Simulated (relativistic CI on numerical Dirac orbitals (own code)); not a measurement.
# At³⁹⁺: relativistic CI calculation

- system: At³⁹⁺.
- method: Dirac-Coulomb-Breit CI, KLI orbitals optimised for each configuration, model QED (radiative potential, 1s self-energy scaled to tabulated hydrogen-like ionisation energies) (relativistic CI on numerical Dirac orbitals, in-house)

### Results in brief

- outcome: converged
- lowest level: 4s² 4p⁶ 4d¹⁰ ¹S₀
- first excited level: 4s² 4p⁶ 4d⁹ 4f ³P°₀, 1,969,860 cm⁻¹
- ionisation energy: 1947.838 eV
- levels computed: 2658
- SCF iterations: 166
- hardware: 1 thread of Intel Xeon (Sapphire Rapids), 192 GiB of memory available, shared host
- wall time: 3.9 s

### Notes

To bear in mind: only a limited list of configurations is included, so lower levels can be missing.

### Input
```
atom At  Z=85  charge=39  electrons=46
nucleus A=210  rms_radius_fm=5.5391
hamiltonian dirac-coulomb  breit=on  qed=on  c_scale=1
orbitals kli  potential=per-configuration
slater_scale 1
correlation none
mixing on
configurations
  [Kr] 4d10
  [Kr] 4d9 4f
  [Ar] 3d10 4s2 4p5 4d10 4f
  [Ar] 3d10 4s 4p6 4d10 4f
  [Kr] 4d9 5s
  [Kr] 4d9 5p
  [Kr] 4d9 5d
  [Ar] 3d10 4s2 4p5 4d10 5s
  [Kr] 4d9 5f
  [Ar] 3d10 4s2 4p5 4d10 5p
  [Kr] 4d9 5g
  [Kr] 4d9 6s
  [Ar] 3d10 4s2 4p5 4d10 5d
  [Ar] 3d10 4s 4p6 4d10 5s
  [Kr] 4d9 6p
  [Kr] 4d9 6d
  [Ar] 3d10 4s2 4p5 4d10 5f
  [Ar] 3d10 4p6 4d10 4f2
  [Ar] 3d10 4p6 4d9 4f3
  [Ar] 3d10 4p5 4d10 4f3
  [Ar] 3d10 4p6 4d9 4f2 5s
  [Ar] 3d10 4p6 4d9 4f2 5p
  [Ar] 3d10 4p6 4d9 4f2 5d
end
```

The run was one of a batch that the task file lists, launched with:
```bash
python <driver script> task.json out
```

The program writes its results to a structured record and prints no log; tables and figures of this report are taken from that record.

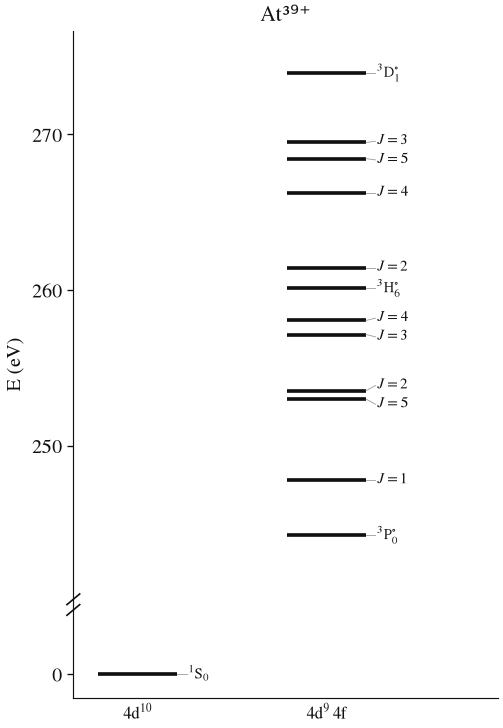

*Level diagram of At³⁹⁺ (astatine, Z = 85).*

The lowest level is 4d¹⁰ ¹S₀. The first excited level, 4d⁹ 4f ³P°₀, lies at 244 eV. It is also the lowest level of opposite parity. The levels are close to jj coupling (mean leading weight 70 % in LS and 93 % in jj).

| Configuration | Level | E (eV) | LS purity (%) |
| --- | --- | --- | --- |
| 4d¹⁰ | ¹S₀ | 0 | 100 |
| 4d⁹ 4f | ³P°₀ | 244.2 | 100 |
| 4d⁹ 4f | [(4d₅/₂)⁵ 4f₅/₂] J = 1 | 247.8 | 79 |
| 4d⁹ 4f | [(4d₅/₂)⁵ 4f₅/₂] J = 5 | 253.0 | 57 |
| 4d⁹ 4f | [(4d₅/₂)⁵ 4f₅/₂] J = 2 | 253.5 | 52 |
| 4d⁹ 4f | [(4d₅/₂)⁵ 4f₅/₂] J = 3 | 257.1 | 58 |
| 4d⁹ 4f | [(4d₅/₂)⁵ 4f₅/₂] J = 4 | 258.0 | 48 |
| 4d⁹ 4f | ³H°₆ | 260.1 | 100 |
| 4d⁹ 4f | [(4d₅/₂)⁵ 4f₇/₂] J = 2 | 261.4 | 51 |
| 4d⁹ 4f | [(4d₅/₂)⁵ 4f₇/₂] J = 4 | 266.2 | 65 |
| 4d⁹ 4f | [(4d₅/₂)⁵ 4f₇/₂] J = 5 | 268.4 | 80 |
| 4d⁹ 4f | [(4d₅/₂)⁵ 4f₇/₂] J = 3 | 269.5 | 45 |
| 4d⁹ 4f | ³D°₁ | 273.9 | 76 |
